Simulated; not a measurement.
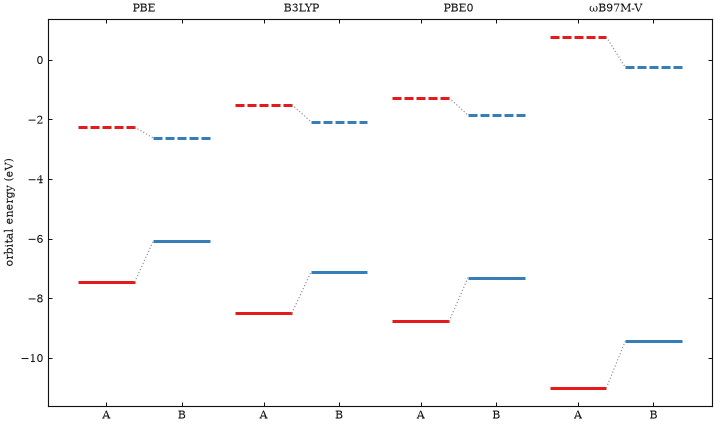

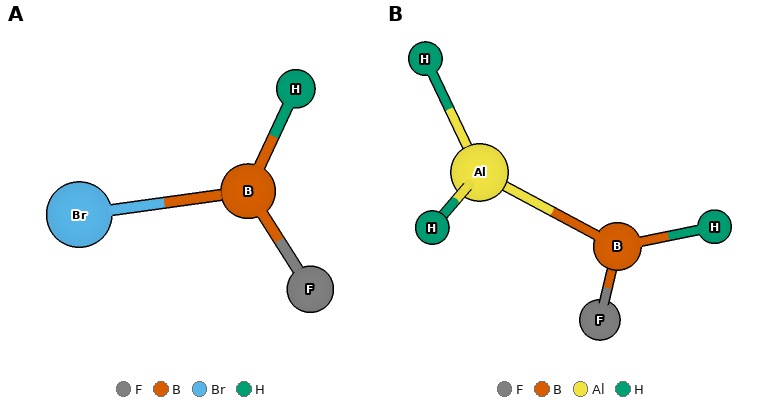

One change: A, BHBrF (SMILES FBBr), becomes B, AlBH₃F (SMILES F[BH][AlH2]). Br on B is replaced by AlH₂. HOMO (solid) and LUMO (dashed) computed in def2-TZVPP at PBE0-D4/def2-TZVP geometries, both minima by their frequencies, gas phase. Empty levels above zero depend strongly on the basis.

What does the change do to HOMO and LUMO?

PBE: the HOMO rises by 1.39 eV, the LUMO falls by 0.37 eV, and the separation goes from 5.20 to 3.44 eV. B3LYP: the HOMO rises by 1.37 eV, the LUMO falls by 0.57 eV, and the separation goes from 7.00 to 5.06 eV. PBE0: the HOMO rises by 1.46 eV, the LUMO falls by 0.58 eV, and the separation goes from 7.50 to 5.46 eV. ωB97M-V: the HOMO rises by 1.57 eV, the LUMO falls by 1.02 eV, and the separation goes from 11.79 to 9.20 eV.

Do the functionals agree on the effect?

They agree on the direction for both levels; the HOMO shift lies between 1.37 and 1.57 eV and the LUMO shift between −1.02 and −0.37 eV, while the separations themselves differ by up to 6.6 eV between functionals.
